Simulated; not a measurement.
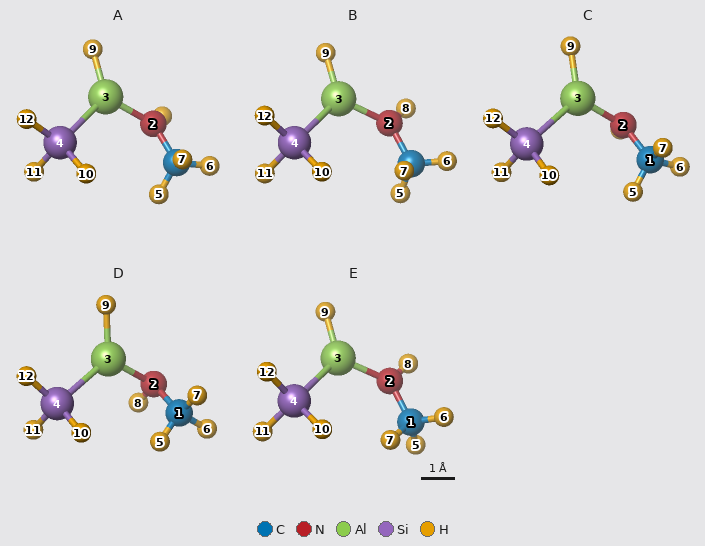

5 geometries from one relaxation of CH8AlNSi (coarse preliminary run), in shuffled order. A ball-and-stick model, seen at a tilt.

The start comes from a force field.

Method: RKS PBE-D4/def2-SVP. Settings: force threshold 0.03 eV/Å; at most 200 steps.

> Put them in the order of the run, from the start to the converged end.

D, C, A, B, E. They are steps 0, 4, 7, 10, 22, at +26.3 kcal/mol, +11.4 kcal/mol, +4.21 kcal/mol, +1.35 kcal/mol relative to the last. The largest move after the best rigid fit is that of H7, 1.87 Å. By element the largest moves are H 1.87 Å, N 0.33 Å, C 0.33 Å, Al 0.26 Å, Si 0.21 Å. Near-neighbour distances that change, for instance: N2–Al3 1.898 → 1.795 Å, Si4–H10 1.422 → 1.511 Å, C1–H6 1.188 → 1.115 Å, Si4–H12 1.438 → 1.509 Å. Among the angles between lasting bonds that change: C1–N2–Al3 108.1° → 130.0°, Al3–N2–H8 105.8° → 118.3°, Si4–Al3–H9 118.8° → 126.8°. Among other motions, groups turn about Al3–Si4 by about 30°. The energy falls by 26.3 kcal/mol in 18 accepted moves (22 points after the start). Largest force component: 2 eV/Å at the start, 0.0025 eV/Å at the end. The line search rejected the trial steps at points 11, 15, 18, 21 of the run, counted from 0. The forces were under the threshold at step 19 (counted from 0), but the run went on from there. The run took 24 s on 4 threads of Intel Xeon Platinum 8375C @ 2.90GHz, on a shared host.
